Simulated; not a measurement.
Input file:

```
crystal:
  lattice:
    - [0.0, 5.3377136576, 5.3377136576]
    - [5.3377136576, 0.0, 5.3377136576]
    - [5.3377136576, 5.3377136576, 0.0]
  atoms:
    - { symbol: Mg, position: [0.5, 0.5, 0.5] }
    - { symbol: Mg, position: [0.25, 0.25, 0.25], spin: -0.58 }
    - { symbol: Os, position: [0.0, 0.0, 0.0], spin: 0.3 }
    - { symbol: C, position: [0.8106937141, 0.1893062859, 0.1893062859] }
    - { symbol: C, position: [0.8106937141, 0.1893062859, 0.8106937141] }
    - { symbol: C, position: [0.8106937141, 0.8106937141, 0.1893062859] }
    - { symbol: C, position: [0.1893062859, 0.8106937141, 0.8106937141] }
    - { symbol: C, position: [0.1893062859, 0.8106937141, 0.1893062859] }
    - { symbol: C, position: [0.1893062859, 0.1893062859, 0.8106937141] }
    - { symbol: "N", position: [0.7007991023, 0.2992008977, 0.2992008977] }
    - { symbol: "N", position: [0.7007991023, 0.2992008977, 0.7007991023] }
    - { symbol: "N", position: [0.7007991023, 0.7007991023, 0.2992008977] }
    - { symbol: "N", position: [0.2992008977, 0.7007991023, 0.7007991023] }
    - { symbol: "N", position: [0.2992008977, 0.7007991023, 0.2992008977] }
    - { symbol: "N", position: [0.2992008977, 0.2992008977, 0.7007991023] }
basis:
  ecutwfc: 420
kpoints:
  mp_grid: { grid: [6, 6, 6] }
hamiltonian:
  xc: pbe
scf:
  occupations: { method: gaussian, width: 0.1 }
output:
  forces: true
  stress: true
  eigenvalues: true
  populations: true
  write_density: true
  write_potential: true
  elf: true
  volumetric_format: npy
magnetization:
  spin_polarized: true
relax:
  adjacent_minimum: "off"
  f_tol: 0.01
  max_steps: 80
  cell: { stress_tol: 0.05 }
```

Launched as:

```sh
dft run input.yaml --threads 4 --pin off --max-ram 8192MiB --backend cpu --events-out ev --progress --plain --runs-dir out
```

Below, planes, directions and counts refer to the conventional cell (a = 10.69 Å, b = 10.69 Å, c = 10.69 Å, α = 90.00°, β = 90.00°, γ = 90.00°).

The fields are those of the run's last geometry, not of the input's.

Space group F-43m; a structure generated by program, which may or may not match a known phase; spin-polarised.

Computed with an electronic-structure code, DFT PBE, scalar-relativistic, plane waves, PAW.

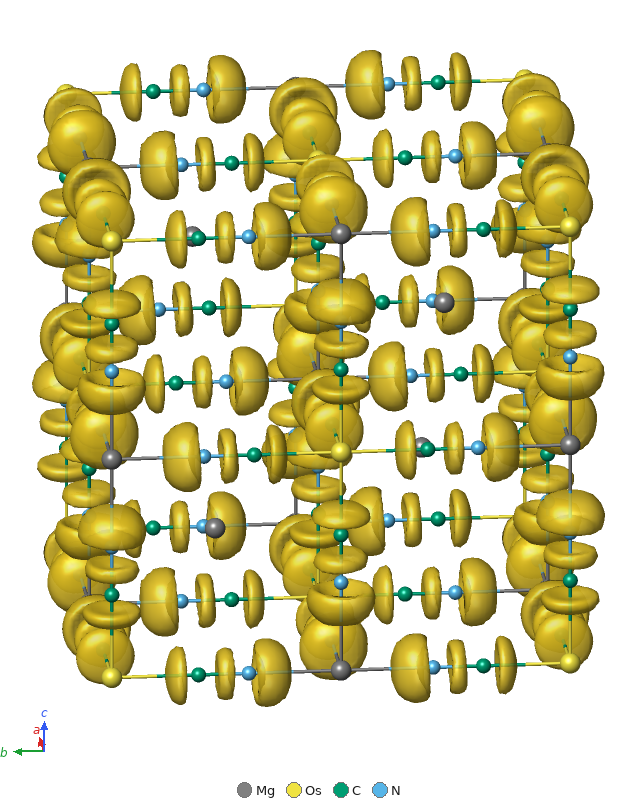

Mg2OsC6N6. Isosurface of the ELF at 0.8 (yellow), seen at an oblique angle. Only the valence region is drawn (cores and ρ < 0.01 e/Å³ removed). Sticks mark near contacts.

Core electrons are frozen (PAW), and the valence fields are smoothed inside the atomic spheres.

Identify the bonds, lone pairs and shells in this picture.

The ELF exceeds this value in 24 regions between bonded C–N atoms, 24 lobes of the valence shell of C pointing towards Os (polar bonds) and 24 lobes of the valence shell of N pointing towards Mg, counted in one cell of 60 atoms. Regions shared between cells count once.

Values along some short contacts:
C–N (1.17 Å): the ELF peaks at about 0.85 between the atoms. Os–C (2.02 Å): the ELF peaks at about 0.90 in the valence shell of C, 0.6 Å from its nucleus, and is about 0.25 at the midpoint.

The PBE cell relaxation behind this (15 atoms in its input) took 68 s (wall time) on 4 threads of Intel Xeon at 2.7 GHz, with a peak memory of 1.1 GiB. The host was shared with other jobs. The program was a development build.
